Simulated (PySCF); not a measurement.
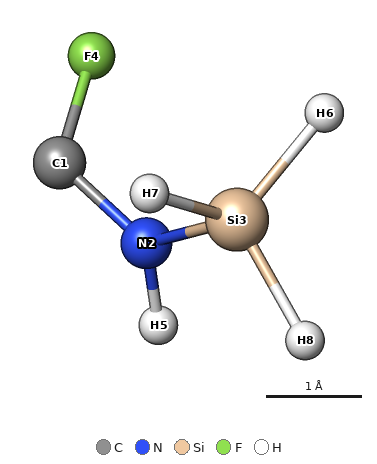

**Figure 1.** The starting structure (ball-and-stick view, seen at a tilt; atoms are numbered from 1 in the order of the input).

CH4FNSi: geometry relaxation

CH4FNSi, multiplicity 3, SMILES F[C]N[SiH3], computed with PBE0-D3(BJ)/def2-SVP geometry optimisation, gas phase (PySCF 2.14.0).

Log:
```
step   0  E = -483.90252148  max force = 0.040861
step   1  E = -483.90664322  max force = 0.005560
step   2  E = -483.90675554  max force = 0.000908
step   3  E = -483.90676418  max force = 0.000411
optimisation converged
```

Trajectory as extended XYZ (Å, eV, eV/Å), 4 frames, from step=0 to step=3:
```
8
Properties=species:S:1:pos:R:3:forces:R:3 step=0 energy=-13167.65831
C    -1.5622    0.0520    0.7027   -1.6100   2.1012   0.2307
N    -0.6302   -0.5091   -0.0353    0.5697  -1.2126  -0.6545
Si    1.0255    0.0548   -0.0895   -0.0097  -0.1244   0.2368
F    -2.2256    1.1842    0.2857    0.3356  -1.0548   0.5766
H    -0.8880   -1.3404   -0.5727    0.0145  -0.0067  -0.1246
H     1.0725    1.3615   -0.7532    0.1646   0.4266  -0.2036
H     1.5284    0.1496    1.2966    0.1949   0.0754   0.1776
H     1.7257   -0.9811   -0.8622    0.3405  -0.2047  -0.2390
8
Properties=species:S:1:pos:R:3:forces:R:3 step=1 energy=-13167.77047
C    -1.5832    0.0876    0.7237    0.0374  -0.1529   0.2859
N    -0.6288   -0.4953   -0.0321   -0.0450   0.0504  -0.1739
Si    1.0414    0.0719   -0.1076    0.0604  -0.0434   0.0991
F    -2.4294    1.0285    0.3258   -0.0432   0.1101  -0.1638
H    -0.8831   -1.3433   -0.5442   -0.0107  -0.0175   0.0083
H     1.1516    1.3930   -0.7866   -0.0185   0.0471  -0.0228
H     1.5883    0.1894    1.2748    0.0185   0.0129  -0.0197
H     1.7894   -0.9606   -0.8818    0.0011  -0.0068  -0.0131
8
Properties=species:S:1:pos:R:3:forces:R:3 step=2 energy=-13167.77352
C    -1.5838    0.0853    0.7285   -0.0056  -0.0235   0.0243
N    -0.6314   -0.4994   -0.0301    0.0322  -0.0047  -0.0467
Si    1.0401    0.0704   -0.1011    0.0157  -0.0145   0.0132
F    -2.4141    1.0329    0.3031   -0.0371   0.0401  -0.0120
H    -0.8874   -1.3471   -0.5425    0.0007  -0.0032   0.0230
H     1.1380    1.3970   -0.7776   -0.0103   0.0028   0.0047
H     1.5970    0.1880    1.2767    0.0042   0.0004  -0.0046
H     1.7878   -0.9559   -0.8850    0.0003   0.0026  -0.0019
8
Properties=species:S:1:pos:R:3:forces:R:3 step=3 energy=-13167.77376
C    -1.5875    0.0854    0.7257   -0.0015   0.0111  -0.0081
N    -0.6307   -0.4979   -0.0299    0.0001   0.0002  -0.0211
Si    1.0420    0.0699   -0.0991   -0.0015   0.0034   0.0028
F    -2.4191    1.0322    0.2966    0.0006  -0.0042   0.0032
H    -0.8851   -1.3479   -0.5387    0.0049  -0.0092   0.0150
H     1.1362    1.3978   -0.7738   -0.0029  -0.0002   0.0066
H     1.6016    0.1866    1.2773    0.0033  -0.0032   0.0010
H     1.7888   -0.9548   -0.8860   -0.0030   0.0021   0.0007
```

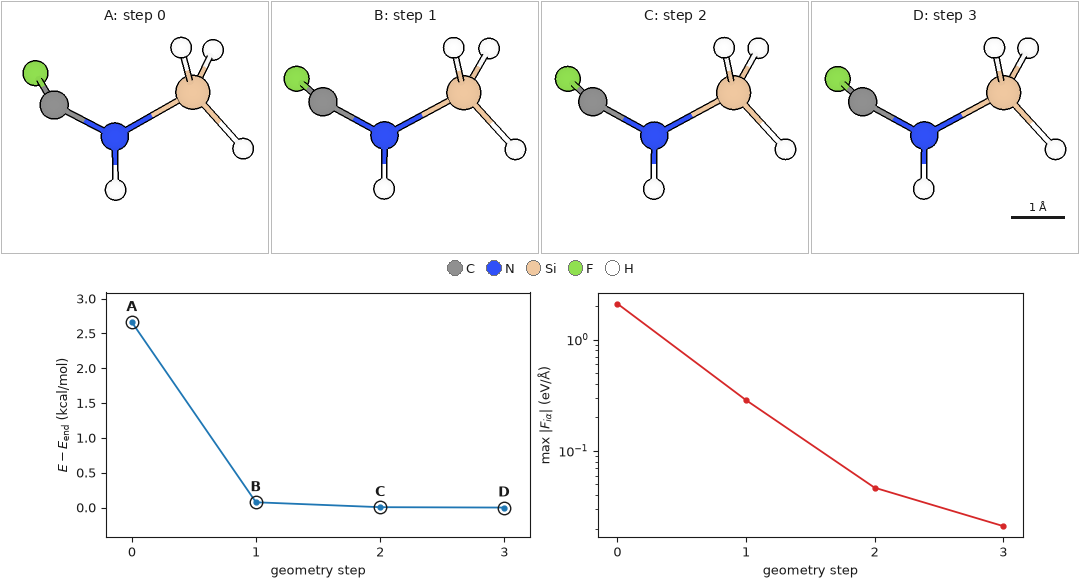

**Figure 2.** Frames of the relaxation (ball-and-stick view, seen at a tilt) above the curves, on which the letters mark them (steps are counted from 0).

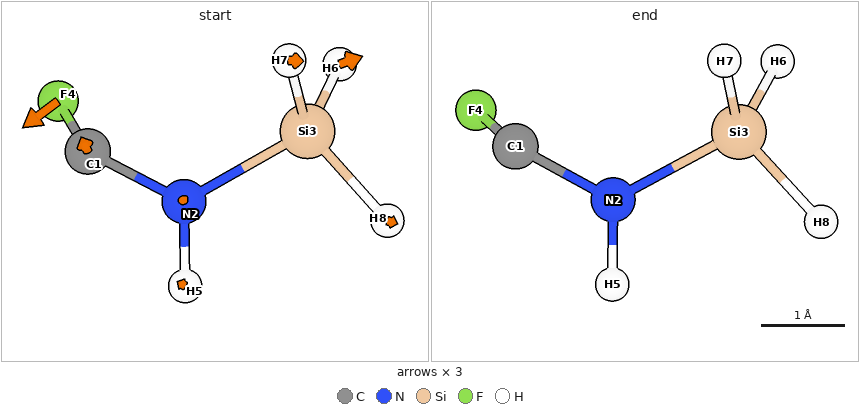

**Figure 3.** Before (left) and after (right) the relaxation, at one scale (ball-and-stick view, seen at a tilt). The orange arrows give the displacements, magnified 3 times. F4 moves most after the best rigid fit: 0.19 Å. By element the largest moves are F 0.19 Å, H 0.11 Å, C 0.08 Å, N 0.03 Å, Si 0.02 Å. Among the contacts that change: C1–F4 1.377 → 1.331 Å, C1–N2 1.315 → 1.352 Å, Si3–H6 1.466 → 1.492 Å, N2–Si3 1.750 → 1.768 Å. Among the angles that change: N2–C1–F4 121.5° → 124.7°, H6–Si3–H8 112.0° → 109.9°. After 3 geometry steps the energy has fallen by 2.66 kcal/mol. Largest force component: 2.1 eV/Å at the start, 0.021 eV/Å at the end. (Atoms are counted from 1 in the order of the input.)

The run was set up as follows.

Input file:
```
{"job": {"xc": "PBE0", "basis": "def2-SVP", "d3": "d3bj", "grid": 2, "kind": "geom", "shake": 0.01}, "charge": 0, "multiplicity": 3}
C     -1.562199     0.052019     0.702683
N     -0.630238    -0.509063    -0.035298
Si     1.025466     0.054794    -0.089509
F     -2.225553     1.184148     0.285738
H     -0.887977    -1.340423    -0.572730
H      1.072481     1.361478    -0.753254
H      1.528430     0.149563     1.296626
H      1.725667    -0.981069    -0.862156
```

The first line tells a small driver script what to run in PySCF; the rest is the geometry in Å.

Launched with:
```bash
OMP_NUM_THREADS=1 python <driver script> task.json out
```

Summary:

| quantity | value |
| --- | --- |
| outcome | converged |
| total energy | −483.906764 hartree |
| ⟨S²⟩ | 2.005 |
| dipole moment | 2.08 D |
| point group | C1 |
| hardware | 1 CPU thread, shared host |
| wall time | 32 s |
| peak memory | 0.41 GiB |

Hardware: one thread of Arm Neoverse N1. The machine was shared with other jobs.
